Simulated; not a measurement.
## 3-layer In2Se2 (AB) in a perpendicular field

Wanted: the out-of-plane response of the 3-layer In2Se2 (AB). A positive field points along +c.

Main program and level: unnamed code; plane-wave DFT, PBE-D3(BJ), built-in PAW.

### 1. The structure

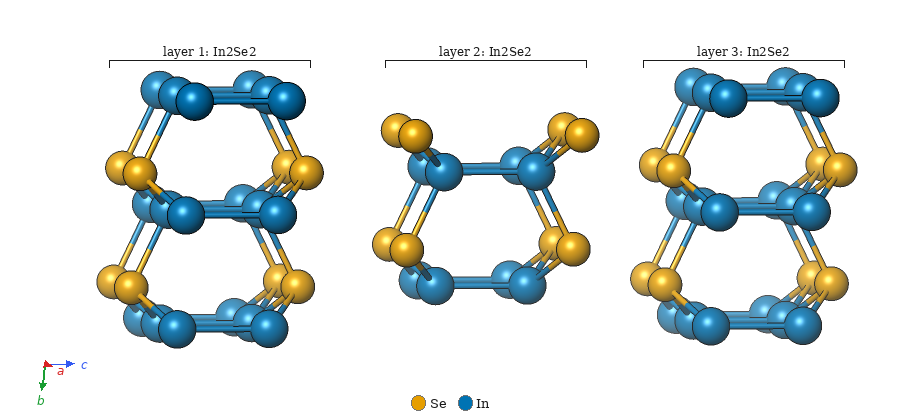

Start, viewed from the side, with the c axis across the page; selenium orange, indium blue. 2×2×1 cells are drawn. Some periodic images of atoms are drawn too.

The cell holds 12 atoms: 6 Se and 6 In. Cell: a = 4.134 Å, b = 4.134 Å, c = 74.229 Å, α = 90.0°, β = 90.0°, γ = 120.0°. Regions: layer 1: In2Se2, 4 atoms (2 Se and 2 In); layer 2: In2Se2, 4 atoms (2 Se and 2 In); layer 3: In2Se2, 4 atoms (2 Se and 2 In). Vacuum lies along c.

### 2. Relaxing the slab

The starting cell is a guess, so the in-plane lattice and the atoms are relaxed first, with the slab cut off from its images along the normal.

The input, input.yaml:

```yaml
crystal:
  lattice:
    - [4.134, 0.0, 0.0]
    - [-2.067, 3.5801490192, 0.0]
    - [0.0, 0.0, 74.2287283935]
  atoms:
    - { symbol: Se, position: [0.3333333333, 0.6666666667, 0.3543102592] }
    - { symbol: In, position: [0.0, 0.0, 0.3698225111] }
    - { symbol: In, position: [0.0, 0.0, 0.4080826304] }
    - { symbol: Se, position: [0.3333333333, 0.6666666667, 0.4235948823] }
    - { symbol: Se, position: [0.6666666667, 0.3333333333, 0.4653576885] }
    - { symbol: In, position: [0.3333333333, 0.6666666667, 0.4808699404] }
    - { symbol: In, position: [0.3333333333, 0.6666666667, 0.5191300596] }
    - { symbol: Se, position: [0.6666666667, 0.3333333333, 0.5346423115] }
    - { symbol: Se, position: [0.3333333333, 0.6666666667, 0.5764051177] }
    - { symbol: In, position: [0.0, 0.0, 0.5919173696] }
    - { symbol: In, position: [0.0, 0.0, 0.6301774889] }
    - { symbol: Se, position: [0.3333333333, 0.6666666667, 0.6456897408] }
  periodic: [true, true, false]
kpoints:
  mp_grid: { grid: [12, 12, 1] }
hamiltonian:
  xc: pbe
  dispersion: d3bj
scf:
  occupations: { method: fermi_dirac, width: 0.05 }
  convergence: { dr2_threshold: 1.0e-09 }
relax:
  f_tol: 0.004
  max_steps: 90
  cell: {}
output:
  write_potential: true
  write_density: true
  volumetric_format: npy
```

Command:

```
$ dft run input.yaml --threads 4 --pin off --max-ram 16384MiB --backend cpu --events-out ev --progress --plain --runs-dir out
```

Numbers of over 12 decimals in the logs are rounded to 6 here.

The log of the run:

```text
Warning: relax.cell: scf.convergence.dr2_threshold = 1e-9 eV is looser than the 1.19954841783e-10 eV advised for a relaxation that steers and ends on the stress (1e-10 eV for each atom of the cell: 12, times the square of relax.cell.stress_2d_tol = 0.05 N/m over 31.6 Å (the atoms' height at the walk's start and 5 Å past either face), 1.581e-2 GPa, over a crystal's default 0.05). What an SCF threshold leaves in a stress goes as its square root, and in the free energy as the threshold itself, and one threshold admits the most on a small cell: [figures from the program's tests cut] Set scf.convergence.dr2_threshold to 1.19954841783e-10 eV or tighter. [rest of the remark cut]
Engine: dft, aarch64-unknown-linux-gnu
Pseudopotentials: kind: paw
Pseudopotential: Se, paw, valence charge 16, recommended cutoff 420 eV (normal), Se.paw
Pseudopotential: In, paw, valence charge 13, recommended cutoff 420 eV (normal), In.paw
Functional definition: PBE
  parameter kappa = 0.804
  parameter beta = 0.066725
  exchange = pbe_x(kappa = kappa, mu = beta*pi^2/3)
  correlation = pbe_c(beta = beta)
Crystal: 12 atoms, lattice volume = 1098.610 Å³
Basis set: ecut = 420 eV, 21165 PW (Γ), exchange–correlation on 60×60×1000 points (8 copies of the dense FFT grid, shifted against one another)
Bands: 105, of which v1, the nominal top of the filled ones, is band 87 counted from 1 (86 counted from 0)
Symmetry: 12 space group operations
Space group: P-6m2 (ITA 187), of the structure as read, at distance tolerance 1.0e-4 Å
k-points: 19 of 144 (time reversal used)
Non-local potential: Se, projectors of the file, l = 0: 2, l = 1: 2, l = 2: 3, l = 3: 1
Non-local potential: In, projectors of the file, l = 0: 2, l = 1: 2, l = 2: 2, l = 3: 2
PAW form: soft (Blöchl's): semilocal exchange-correlation on the pseudo side does not see the compensation charge
PAW one-centre angular grid: Se, 590 points (default); XC on 64 Gauss nodes
PAW one-centre angular grid: In, 590 points (default); XC on 64 Gauss nodes
Initial density: superposition of atomic densities (neutral atoms: chi_scale 0, normalization atom), corrected by the library's trained network
Initial wavefunctions: pseudopotential atomic-orbital guess
Functional: x = pbe(κ = 0.804, μ = 0.219515), c = pbe(β = 0.066725)
SCF iter   1: F=—  HF=-66410.748948 eV  |F-HF|=—  |Δ(HF+E_count)|=         —  Δρ=1.10e-3  dr2=4.37e-2  ethr=1.77e-3  ⟨swp⟩=9.2  Hψ=9409  notcnv=0  defer=41
preconditioner: auto → LDOS  [insulator: Δε(μ)=0.315 eV  Ē_g=13.867 eV  σ=0.050 eV  W_gap=0.87  n_scr=184 (ndim 8)  ℏωp=12.0 eV  f_vac=0.664  D(μ)=0.06/eV (n_scr^D=2)  ε∞_Penn≈1.7  β→1.0]
SCF iter   2: F=—  HF=-66410.802141 eV  |F-HF|=—  |Δ(HF+E_count)|=   5.32e-2  Δρ=2.01e-3  dr2=3.35e-1  ethr=2.51e-5  ⟨swp⟩=3.5  Hψ=4794  notcnv=0  defer=198
SCF iter   3: F=—  HF=-66410.747372 eV  |F-HF|=—  |Δ(HF+E_count)|=   5.48e-2  Δρ=3.32e-4  dr2=1.00e-2  ethr=2.51e-5  ⟨swp⟩=3.0  Hψ=3333  notcnv=0  defer=198
SCF iter   4: F=—  HF=-66410.746031 eV  |F-HF|=—  |Δ(HF+E_count)|=   1.34e-3  Δρ=1.48e-4  dr2=2.20e-3  ethr=5.76e-6  ⟨swp⟩=3.0  Hψ=2738  notcnv=0  defer=198
SCF iter   5: F=—  HF=-66410.745740 eV  |F-HF|=—  |Δ(HF+E_count)|=   2.91e-4  Δρ=3.80e-5  dr2=4.00e-5  ethr=1.26e-6  ⟨swp⟩=3.0  Hψ=2756  notcnv=0  defer=198
SCF iter   6: F=—  HF=-66410.745716 eV  |F-HF|=—  |Δ(HF+E_count)|=   2.36e-5  Δρ=1.44e-5  dr2=3.00e-6  ethr=2.30e-8  ⟨swp⟩=3.6  Hψ=4547  notcnv=0  defer=198
SCF iter   7: F=—  HF=-66410.745652 eV  |F-HF|=—  |Δ(HF+E_count)|=   6.41e-5  Δρ=6.11e-6  dr2=1.51e-6  ethr=1.73e-9  ⟨swp⟩=2.6  Hψ=3596  notcnv=0  defer=198
SCF iter   8: F=—  HF=-66410.745653 eV  |F-HF|=—  |Δ(HF+E_count)|=   2.00e-7  Δρ=1.86e-6  dr2=1.37e-7  ethr=8.67e-10  ⟨swp⟩=2.8  Hψ=3051  notcnv=0  defer=198
SCF iter   9: F=—  HF=-66410.745653 eV  |F-HF|=—  |Δ(HF+E_count)|=   3.29e-8  Δρ=6.32e-7  dr2=7.66e-9  ethr=7.86e-11  ⟨swp⟩=2.7  Hψ=2902  notcnv=0  defer=198
SCF iter  10: F=-66410.745653 eV  HF=-66410.745653 eV  |F-HF|=1.98e-9  |Δ(HF+E_count)|=   1.62e-8  Δρ=1.85e-7  dr2=5.71e-10  ethr=1.00e-12  ⟨swp⟩=8.2  Hψ=14341  notcnv=0
SCF 1 converged in 10 iterations: F = -66410.745653 eV  dr2 = 5.71e-10
  greatest PAW one-centre occupation: 1.000 electrons in one spin orbital (limit 2), on the Se atom at site 3 (counted from 0), in its partial waves of l = 2
relax step   1: F+E_penalty+E_count = -66410.74565256 eV  Δ(F+E_penalty+E_count) = +0.000e0 eV  max|allowed force component| = 6.248e-1 eV/Å  Δτ_max = 0.0000 Å  P = -0.683 N/m  Ω = 1098.610 Å³  fix = [c, alpha, beta]  reactions: c -0.000 N/m  (10 SCF iters, accepted)
Crystal: 12 atoms, lattice volume = 1051.412 Å³
Basis set: ecut = 420 eV, 20577 PW (Γ), exchange–correlation on 60×60×1000 points (8 copies of the dense FFT grid, shifted against one another)
Initial density: handed on by an earlier stage of this run
Initial wavefunctions: those handed on with the density
iter 1 solved again at ethr=1.86e-4 eV; its pass at ethr=3.10e-3 eV (dr2=3.24e-1 eV) is discarded
SCF iter   1: F=—  HF=-66410.711540 eV  |F-HF|=—  |Δ(HF+E_count)|=         —  Δρ=4.03e-3  dr2=3.24e-1  ethr=1.86e-4  ⟨swp⟩=6.1  Hψ=10807  notcnv=0  defer=5
preconditioner: auto → Resta (q_TF=auto, 2.022 Å⁻¹)  ε∞=1.8  [insulator: Δε(μ)=0.860 eV  Ē_g=13.733 eV  σ=0.050 eV  W_gap=1.00  n_scr=184 (ndim 8)  ℏωp=12.2 eV  f_vac=0.661  D(μ)=0.00/eV (n_scr^D=0)  ε∞_Penn≈1.8  vacuum switching on, ρ_ref=1.4e-2 e/Å³]
SCF iter   2: F=—  HF=-66410.645150 eV  |F-HF|=—  |Δ(HF+E_count)|=   6.64e-2  Δρ=2.37e-3  dr2=1.02e-1  ethr=1.86e-4  ⟨swp⟩=5.1  Hψ=3417  notcnv=0  defer=28
SCF iter   3: F=—  HF=-66410.631149 eV  |F-HF|=—  |Δ(HF+E_count)|=   1.40e-2  Δρ=1.13e-3  dr2=3.94e-2  ethr=5.88e-5  ⟨swp⟩=2.9  Hψ=3081  notcnv=0  defer=156
SCF iter   4: F=—  HF=-66410.632525 eV  |F-HF|=—  |Δ(HF+E_count)|=   1.38e-3  Δρ=6.97e-4  dr2=6.60e-2  ethr=2.26e-5  ⟨swp⟩=2.9  Hψ=3112  notcnv=0  defer=190
SCF iter   5: F=—  HF=-66410.626776 eV  |F-HF|=—  |Δ(HF+E_count)|=   5.75e-3  Δρ=2.88e-4  dr2=6.65e-4  ethr=2.26e-5  ⟨swp⟩=2.1  Hψ=2280  notcnv=0  defer=190
SCF iter   6: F=—  HF=-66410.626929 eV  |F-HF|=—  |Δ(HF+E_count)|=   1.53e-4  Δρ=8.47e-5  dr2=1.68e-4  ethr=3.82e-7  ⟨swp⟩=3.0  Hψ=4175  notcnv=0  defer=190
SCF iter   7: F=—  HF=-66410.626870 eV  |F-HF|=—  |Δ(HF+E_count)|=   5.88e-5  Δρ=2.86e-5  dr2=3.61e-5  ethr=9.65e-8  ⟨swp⟩=2.8  Hψ=3675  notcnv=0  defer=190
SCF iter   8: F=—  HF=-66410.626879 eV  |F-HF|=—  |Δ(HF+E_count)|=   8.87e-6  Δρ=1.79e-5  dr2=1.94e-5  ethr=2.08e-8  ⟨swp⟩=2.9  Hψ=3594  notcnv=0  defer=190
[...]
relax step   4: F+E_penalty+E_count = -66410.97342945 eV  Δ(F+E_penalty+E_count) = -2.695e-2 eV  max|allowed force component| = 1.537e-2 eV/Å  Δτ_max = 0.1000 Å  P = +0.188 N/m  Ω = 1044.374 Å³  energy of the carried Pulay correction = +3.364e-3 eV  fix = [c, alpha, beta]  reactions: c +0.000 N/m  (13 SCF iters, accepted)
[...]
relax step   5: F+E_penalty+E_count = -66410.97354674 eV  Δ(F+E_penalty+E_count) = -1.173e-4 eV  max|allowed force component| = 4.538e-3 eV/Å  Δτ_max = 0.0073 Å  P = +0.003 N/m  Ω = 1045.723 Å³  energy of the carried Pulay correction = +3.277e-3 eV  fix = [c, alpha, beta]  reactions: c +0.000 N/m  (9 SCF iters, accepted)
[...]
relax step   6: F+E_penalty+E_count = -66410.97355744 eV  Δ(F+E_penalty+E_count) = -1.070e-5 eV  max|allowed force component| = 3.123e-4 eV/Å  Δτ_max = 0.0028 Å  P = -0.001 N/m  Ω = 1045.695 Å³  energy of the carried Pulay correction = +3.279e-3 eV  fix = [c, alpha, beta]  reactions: c -0.000 N/m  (7 SCF iters, accepted)
Basis set: ecut = 420 eV, 20505 PW (Γ), exchange–correlation on 54×54×1000 points (8 copies of the dense FFT grid, shifted against one another)
Initial wavefunctions: pseudopotential atomic-orbital guess (no wavefunctions were taken with the density)
iter 1 solved again at ethr=2.24e-7 eV; its pass at ethr=3.10e-3 eV (dr2=3.89e-4 eV) is discarded
SCF iter   1: F=—  HF=-66410.970463 eV  |F-HF|=—  |Δ(HF+E_count)|=         —  Δρ=4.11e-5  dr2=3.19e-6  ethr=2.24e-7  ⟨swp⟩=5.6  Hψ=17466  notcnv=0
SCF iter   2: F=—  HF=-66410.970388 eV  |F-HF|=—  |Δ(HF+E_count)|=   7.47e-5  Δρ=1.93e-5  dr2=7.14e-7  ethr=1.84e-9  ⟨swp⟩=3.2  Hψ=4598  notcnv=0
SCF iter   3: F=—  HF=-66410.970389 eV  |F-HF|=—  |Δ(HF+E_count)|=   8.09e-7  Δρ=4.72e-6  dr2=1.12e-7  ethr=4.10e-10  ⟨swp⟩=2.3  Hψ=3122  notcnv=0
SCF iter   4: F=—  HF=-66410.970389 eV  |F-HF|=—  |Δ(HF+E_count)|=   6.04e-8  Δρ=1.47e-6  dr2=1.37e-7  ethr=6.43e-11  ⟨swp⟩=3.2  Hψ=4191  notcnv=0
SCF iter   5: F=—  HF=-66410.970389 eV  |F-HF|=—  |Δ(HF+E_count)|=   1.86e-8  Δρ=4.46e-7  dr2=2.06e-8  ethr=6.43e-11  ⟨swp⟩=2.1  Hψ=2331  notcnv=0
SCF iter   6: F=-66410.970389 eV  HF=-66410.970389 eV  |F-HF|=1.12e-9  |Δ(HF+E_count)|=   1.35e-9  Δρ=2.66e-7  dr2=5.50e-10  ethr=1.00e-12  ⟨swp⟩=14.9  Hψ=16322  notcnv=0
SCF 7 converged in 6 iterations: F = -66410.970389 eV  dr2 = 5.50e-10
relax step   7: F+E_penalty+E_count = -66410.97038905 eV  Δ(F+E_penalty+E_count) = +3.168e-3 eV  max|allowed force component| = 4.486e-4 eV/Å  Δτ_max = 0.0000 Å  P = -0.006 N/m  Ω = 1045.695 Å³  fix = [c, alpha, beta]  reactions: c -0.000 N/m  stress off target by 6.21e-3 N/m on what of the cell is left free  SCF on the basis re-selected at this cell (its energy is not comparable with the rows above)  (6 SCF iters)
basis re-selected at this cell: Δ(F+E_penalty+E_count) = +3.168e-3 eV, ΔP = -0.005 N/m vs the last step (what re-selecting the basis moved, of the pressure what is left beyond the Pulay correction that the steps carried, after the strain that the cell walked since its last selection, with what the two solves' SCF thresholds leave and, on support functions, any second-order correction that the steps lacked; it is no measure of the basis error at this ecutwfc). The dense FFT grid was sized anew with the basis: this SCF ran on 27×27×500 points, the steps before it on 30×30×500, so part of this shift can come from that change (see relax.cell in the input reference). [rest of the remark cut]
WARN: The output density's exchange-correlation potential varies sharply where the density is thin. Do not read a vacuum level from v_tot or v_xc, or from such a field of the output density. On a cell that repeats whose density bears no net charge and no dipole along the vacuum's axis use v_es (v_loc + v_h of the components); under efield.dipole_correction with no amplitude use v_es + v_field, which holds any externa [...]
SCF converged after 6 iterations
Free energy (F): -66410.970389 eV
Harris-Foulkes:  -66410.970389 eV  (|F-HF|=1.12e-9)
Internal energy: -66410.970375 eV  (E = F + TS)
E sigma→0 (E₀):  -66410.970382 eV
Entropy (-TS):   -0.000014 eV (-0.001 meV/atom)
Fermi energy:    -5.026957 eV
--- Per-component energies (eV) ---
  E_band       = -4910.942571
  E_kinetic    = 2166.528356
  E_local      = -2027037.687551  (includes V_loc(G=0)·N_el)
  E_nonlocal   = -1371.153512
  E_hartree    = 1011510.882274
  E_xc         = -1915.458092
  E_vxc        = -1182.508125  (∫ρ·V_xc dr)
  E_paw        = -36398.210524  (= ΣΔE_a)
  E_vpaw       = -507.866695  (= ΣTr[D̂ρ^β])
  E_aug_tail   = -0.003453  (compensation charges beyond the density's cutoff)
  E_ewald      = 986637.406388
  E_disp       = -3.274260  (pairwise vdW)
  E_smearing   = -0.000014  (= −TS)
  E_closure    = -0.000000  (closes the sum)
  Σ components = -66410.970389   (vs F -66410.970389, Δ=0.00e0)
--- Forces (eV/Å), atoms counted from 1 ---
  atom   1  Se     0.00000000     0.00000000    -0.00044858
  atom   2  In    -0.00000000    -0.00000000    -0.00013210
  atom   3  In    -0.00000000    -0.00000000    -0.00030946
  atom   4  Se     0.00000000     0.00000000    -0.00000860
  atom   5  Se     0.00000000     0.00000000    -0.00023384
  atom   6  In    -0.00000000    -0.00000000     0.00014875
  atom   7  In    -0.00000000    -0.00000000    -0.00014875
  atom   8  Se    -0.00000000     0.00000000     0.00023384
  atom   9  Se     0.00000000     0.00000000     0.00000860
  atom  10  In    -0.00000000    -0.00000000     0.00030946
  atom  11  In    -0.00000000    -0.00000000     0.00013210
  atom  12  Se     0.00000000     0.00000000     0.00044858
  max |Σ_I F_I| component: 8.21e-17 eV/Å
--- 2D stress c σ (N/m, compression-positive) ---
       -0.006211      -0.000000       0.000000
        0.000000      -0.006211      -0.000000
        0.000000      -0.000000      -0.000000
  P = ½ c Tr σ = -0.0062 N/m
--- Band table (eV; the first three rows and the last of 19) ---
  k-point 0: bands = [... 83 lower, -6.3628, -6.3628, -6.1208, -5.5293, -4.6865, -4.2000, -3.6952, -3.1759, ... 14 higher]
  k-point 1: bands = [... 83 lower, -6.4278, -6.2980, -5.9343, -5.4811, -4.2402, -3.9069, -3.5020, -2.7965, ... 14 higher]
  k-point 2: bands = [... 83 lower, -6.6022, -6.2193, -5.8860, -5.5808, -3.6091, -3.4566, -3.2582, -2.5423, ... 14 higher]
  k-point 18: bands = [... 83 lower, -7.2882, -7.0809, -7.0738, -6.8174, -3.5691, -3.4338, -3.3898, -2.9559, ... 14 higher]
  the weakly bound empty levels are not read free of the cell's end (no_gap_told)
--- Relaxed structure (6 steps of the walk, 5 accepted, 1 SCFs on fresh bases) ---
  F+E_penalty+E_count = -66410.97038905 eV   max|allowed force component| = 4.486e-4 eV/Å   (the final SCF, on the basis selected at the relaxed cell)
  cell:  # Å, volume = 1045.6947 Å³
    - [4.033213, 0, 0]
    - [-2.016606, 3.492865, 0]
    - [0, 0, 74.2287283935]
  atoms:
    - { symbol: Se, position: [0.333333, 0.666667, 0.351774] }
    - { symbol: In, position: [-1.2461770119566232e-17, -3.109144593544366e-17, 0.369166] }
    - { symbol: In, position: [-1.258008754250421e-17, -3.1328080781319613e-17, 0.406809] }
    - { symbol: Se, position: [0.333333, 0.666667, 0.424129] }
    - { symbol: Se, position: [0.666667, 0.333333, 0.463859] }
    - { symbol: In, position: [0.333333, 0.666667, 0.481187] }
    - { symbol: In, position: [0.333333, 0.666667, 0.518813] }
    - { symbol: Se, position: [0.666667, 0.333333, 0.536141] }
    - { symbol: Se, position: [0.333333, 0.666667, 0.575871] }
    - { symbol: In, position: [-1.2091535223353526e-17, -3.0350976143018246e-17, 0.593191] }
    - { symbol: In, position: [-1.2209852646291498e-17, -3.058761098889419e-17, 0.630834] }
    - { symbol: Se, position: [0.333333, 0.666667, 0.648226] }
```

Wall time 9.6 min (4 threads of Arm Neoverse V1, shared host); peak memory 3.3 GiB; 38 min of CPU time.

The steps of the relaxation:

```
step  energy less that of the first step (eV)  largest force component (eV/Å)  volume (Å³)
   1                                   0.0000                          0.6248      1098.61
   2                                   0.1188                          1.3939      1051.41
   3                                  -0.2008                          0.1023      1071.05
   4                                  -0.2278                          0.0154      1044.37
   5                                  -0.2279                          0.0045      1045.72
   6                                  -0.2279                          0.0003      1045.69
  7*                                  -0.2247                          0.0004      1045.69
```

Relaxation steps marked * repeat the geometry before them on a plane-wave basis chosen anew for their cell, so energy and pressure can jump there. Relaxation step 2 was tried and not accepted.

The run keeps the 12 symmetry operations that it works with, so distortions that break them were not tested.

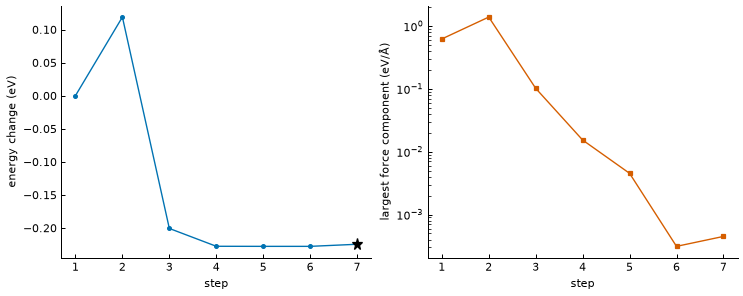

Energy and largest force along the relaxation. Stars mark steps on a basis chosen anew.

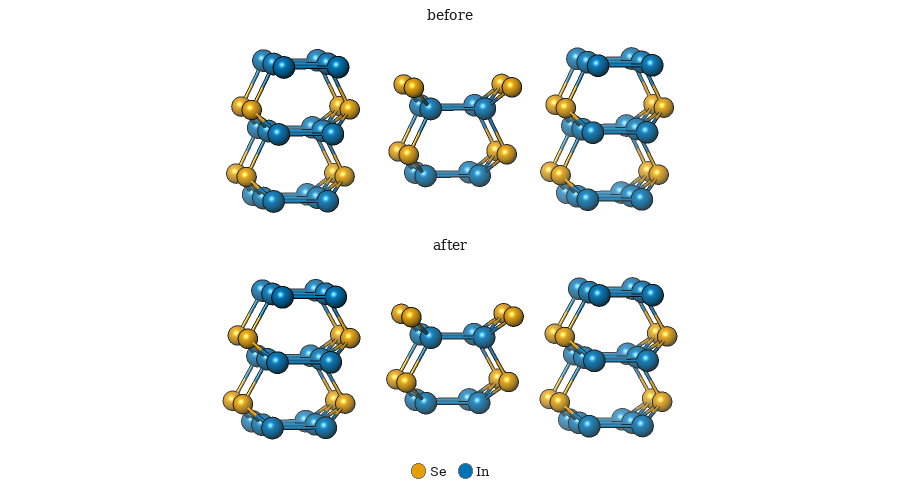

The structure before and after the relaxation, drawn at the same scale.

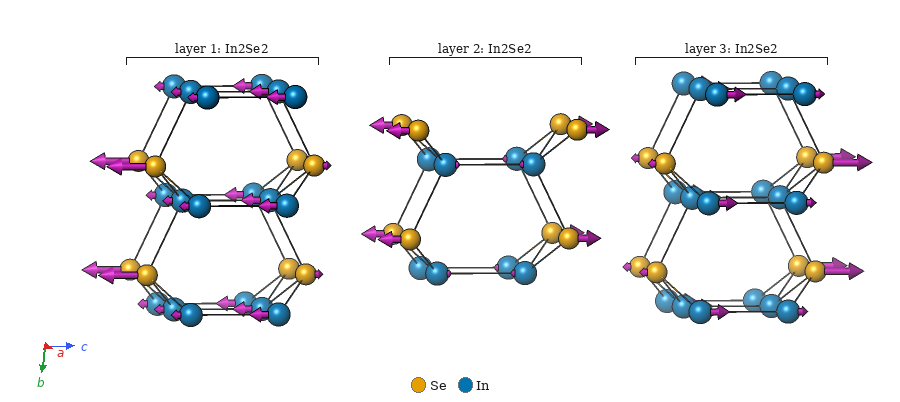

Displacements in the relaxation, exaggerated, measured against the changing cell; the longest in the cell stands for 0.19 Å. 2×2×1 cells are drawn. Some periodic images of atoms are drawn too.

```
cell as run  before  after  change
      a (Å)   4.134  4.033  -2.4 %
      b (Å)   4.134  4.033  -2.4 %
```

The atoms that moved most (Å, along periodic axes as changes of fractional coordinates times the final cell, across vacuum about the mean position):

```
atom     dx     dy      dz  length
 Se1  0.000  0.000  -0.188   0.188
Se12  0.000  0.000   0.188   0.188
 Se5  0.000  0.000  -0.111   0.111
 Se8  0.000  0.000   0.111   0.111
 In3  0.000  0.000  -0.095   0.095
In10  0.000  0.000   0.095   0.095
In11  0.000  0.000   0.049   0.049
 In2  0.000  0.000  -0.049   0.049
```

Final coordinates:

```cif
data_structure
_symmetry_space_group_name_H-M 'P 1'
_symmetry_Int_Tables_number 1
_cell_length_a 4.0332
_cell_length_b 4.0332
_cell_length_c 74.2287
_cell_angle_alpha 90.000
_cell_angle_beta 90.000
_cell_angle_gamma 120.000
_cell_volume 1045.69
loop_
_atom_site_label
_atom_site_type_symbol
_atom_site_fract_x
_atom_site_fract_y
_atom_site_fract_z
_atom_site_occupancy
Se1 Se 0.33333 0.66667 0.35177 1
In2 In 0.00000 0.00000 0.36917 1
In3 In 0.00000 0.00000 0.40681 1
Se4 Se 0.33333 0.66667 0.42413 1
Se5 Se 0.66667 0.33333 0.46386 1
In6 In 0.33333 0.66667 0.48119 1
In7 In 0.33333 0.66667 0.51881 1
Se8 Se 0.66667 0.33333 0.53614 1
Se9 Se 0.33333 0.66667 0.57587 1
In10 In 0.00000 0.00000 0.59319 1
In11 In 0.00000 0.00000 0.63083 1
Se12 Se 0.33333 0.66667 0.64823 1
```

The lattice constant a goes from 4.134 to 4.033 Å.

(Part 1 of 3 ends here.)

[Logs are printed without paths, hosts, clocks, repeated set-up lines and the standing remarks that a program may print on its own settings, such as how far it seeks lower states.]

[Hosts, paths, dates, database ids (printed as entryN), source tags and the programs' standing remarks are cut or masked in the printed files.]

[Maps of the electrostatic potential energy from the program leave out the sawtooth potential of an applied field or a dipole correction, so their vacuum need not be flat; planar profiles and work functions include it.]
